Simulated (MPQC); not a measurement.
# ROBLYP/3-21G run of SnH3 (SMILES [SnH3])

Aim: the vertical ionisation energy of SnH3 at ROBLYP/3-21G, from 2 runs. 

The calculation is run with MPQC 2.3.1.

7 further runs of the same task are left out: 7 set aside as unsound or not needed.

### 1 The molecule

The species is SnH3 (4 atoms), meant as a doublet with charge 0. SMILES: `[SnH3]`. Geometry: relaxed at PBE0-D4/def2-TZVP.

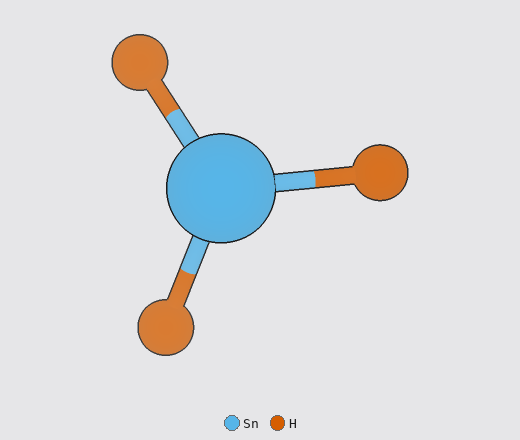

Viewed from a chosen angle; tin blue, hydrogen orange.

### 2 Energy and forces at ROBLYP/3-21G

Contents of mol.in:

```
% emacs should use -*- KeyVal -*- mode
molecule<Molecule>: (
    symmetry = auto
    unit = angstrom
    { atoms geometry } = {
        Sn [ 0.280200 -0.211600 -0.271700 ]
        H  [ 1.055200 0.011000 1.241700 ]
        H  [ -1.125000 -1.172200 -0.064000 ]
        H  [ -0.154900 1.312500 -0.926300 ]
    }
)
basis<GaussianBasisSet>: (
    name = "3-21G"
    molecule = $:molecule
    basisdir = "."
    puream = yes
)
mpqc: (
    checkpoint = no
    savestate = no
    restart = no
    do_energy = yes
    do_gradient = yes
    optimize = no
    mole<HSOSKS>: (
        molecule = $:molecule
        basis = $:basis
        total_charge = 0
        multiplicity = 2
        memory = 1000000000
        print_evals = yes
        maxiter = 60
        functional<StdDenFunctional>: ( name = "BLYP" )
    )
)
```

The basis set 3-21G is read from a file made from the Basis Set Exchange's data (not shown).

Run with:

```bash
$ mpqc mol.in > mol.out
```

Standard output (excerpt; [...] marks lines left out):

```text
MPQC: Massively Parallel Quantum Chemistry
[...]
  HSOSSCF::init: total charge = 0
[...]
  WARNING: BeckeIntegrationWeight usually uses the atomic maximum
           probability radius, however this is not available for
[...]
  Integrated electron density error = -0.000139092565
  iter     1 energy = -5997.8230535474 delta = 4.67150e-01
[...]
  Integrated electron density error = -0.000000262211
  iter    14 energy = -6000.5443995485 delta = 1.06953e-07
  Integrated electron density error = -0.000000262210
  iter    15 energy = -6000.5443995484 delta = 4.63166e-08
  Integrated electron density error = -0.000000262211
  iter    16 energy = -6000.5443995484 delta = 1.90456e-08
[...]
  LUMO is    28   A =   0.030143
  total scf energy = -6000.5443995484
[...]
  Integrated electron density error = -0.000000263994
  Total Gradient:
[...]
Value of the MolecularEnergy: -6000.5443995484
  Gradient of the MolecularEnergy:
      1   -0.0080647112
      2    0.0059356389
      3    0.0080772464
      4   -0.0065778478
      5   -0.0016591023
      6   -0.0121833612
      7    0.0113033067
      8    0.0080421018
      9   -0.0014807683
     10    0.0033392522
     11   -0.0123186384
     12    0.0055868831
[...]
        symmetry = c1
[...]
        nbasis = 37
[...]
```

It took 12 s on 1 thread of Arm Neoverse V1, shared host.

### 3 The singlet cation: a single-point energy at UBLYP/3-21G

Contents of run.in:

```
% emacs should use -*- KeyVal -*- mode
molecule<Molecule>: (
   symmetry = auto
   unit = angstrom
   { atoms geometry } = {
      Sn [ 0.280200 -0.211600 -0.271700 ]
      H  [ 1.055200 0.011000 1.241700 ]
      H  [ -1.125000 -1.172200 -0.064000 ]
      H  [ -0.154900 1.312500 -0.926300 ]
   }
)
basis<GaussianBasisSet>: (
   name = "3-21G"
   molecule = $:molecule
   basisdir = "."
   puream = yes
)
mpqc: (
   checkpoint = no
   savestate = no
   restart = no
   do_energy = yes
   do_gradient = no
   optimize = no
   mole<UKS>: (
      molecule = $:molecule
      basis = $:basis
      total_charge = 1
      multiplicity = 1
      memory = 1000000000
      print_evals = yes
      maxiter = 60
      functional<StdDenFunctional>: ( name = "BLYP" )
   )
)
```

The basis set 3-21G is read from a file made from the Basis Set Exchange's data (not shown).

Run with:

```bash
$ mpqc run.in > run.out
```

Standard output (excerpt; [...] marks lines left out):

```text
MPQC: Massively Parallel Quantum Chemistry
[...]
  USCF::init: total charge = 1
[...]
  WARNING: BeckeIntegrationWeight usually uses the atomic maximum
           probability radius, however this is not available for
[...]
  Integrated electron density error = -0.000140315640
  iter     1 energy = -5995.3642697274 delta = 4.56159e-01
[...]
  Integrated electron density error = -0.000000314307
  iter     9 energy = -6000.2479892388 delta = 2.03025e-05
  Integrated electron density error = -0.000000313743
  iter    10 energy = -6000.2479891994 delta = 8.76654e-06
  Integrated electron density error = -0.000000313519
  iter    11 energy = -6000.2479214747 delta = 3.73118e-06
  Integrated electron density error = -0.000000313425
  iter    12 energy = -6000.2479214532 delta = 1.64029e-06
[...]
  <S^2>      = -0.000000
  total scf energy = -6000.2479214532
Value of the MolecularEnergy: -6000.2479214532
[...]
        symmetry = c1
[...]
        nbasis = 37
[...]
      nalpha = 26
      nbeta = 26
[...]
```

Wall time 6 s (1 thread of Arm Neoverse V1, shared host).

### 4 Results

At ROBLYP/3-21G:

| quantity | value |
| --- | --- |
| doublet SnH3: total energy | -6000.54440 Eh |
| doublet SnH3: largest force on an atom | 0.717 eV/Å |
| singlet cation: total energy | -6000.24792 Eh |
| vertical ionisation energy (to the singlet cation) | 8.068 eV |

Removing an electron at fixed nuclei costs 8.07 eV (778 kJ/mol). The largest force (doublet SnH3) is 0.72 eV/Å: the shape isn't a stationary point for this species at this level. Only the singlet of the ionised species was computed; a triplet could lie lower. Relativity is left out (doublet SnH3) although the molecule holds a heavy atom. Relativity is left out (singlet cation) although the molecule holds a heavy atom.
